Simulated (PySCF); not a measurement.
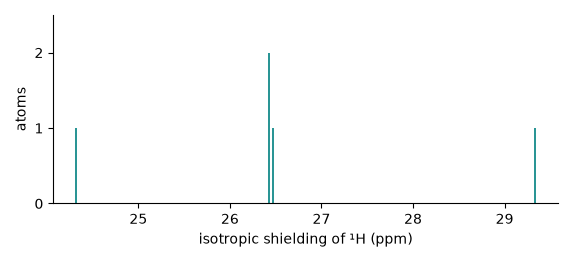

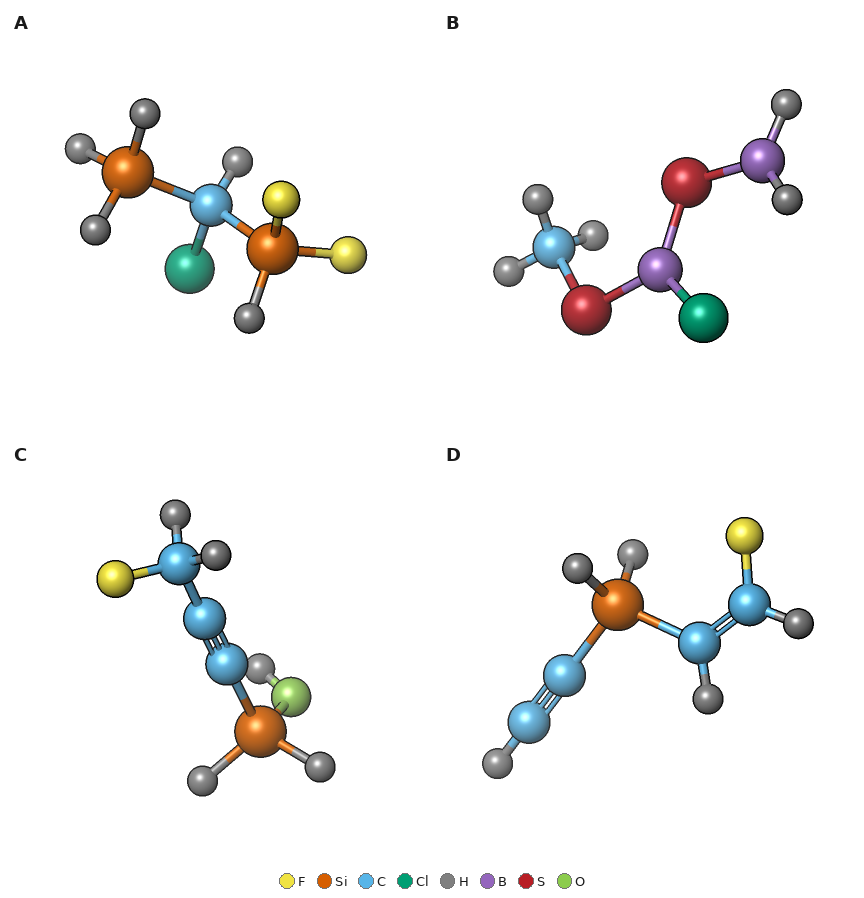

The sticks are computed shieldings of one of the molecules, for one fixed geometry (PBE0-D3(BJ)/def2-SVP) with near-equal lines merged to their mean. Low shielding means a high chemical shift. Method: GIAO PBE0/def2-TZVP NMR shielding, non-relativistic, gas phase (PySCF 2.14.0).

Which molecule gives this pattern?

D, `C#C[SiH2]/C=C\F`. Its 5 H atoms give lines at 24.32, 26.43 (2 atoms), 26.47, 29.33 ppm.

Cost: 4 timed runs behind this (PBE0/def2-TZVP NMR shielding; inputs of 11 atoms) took 25 to 31 s of wall time each, on one thread of Arm Neoverse V1. The hosts were shared with other jobs, which can slow a run.
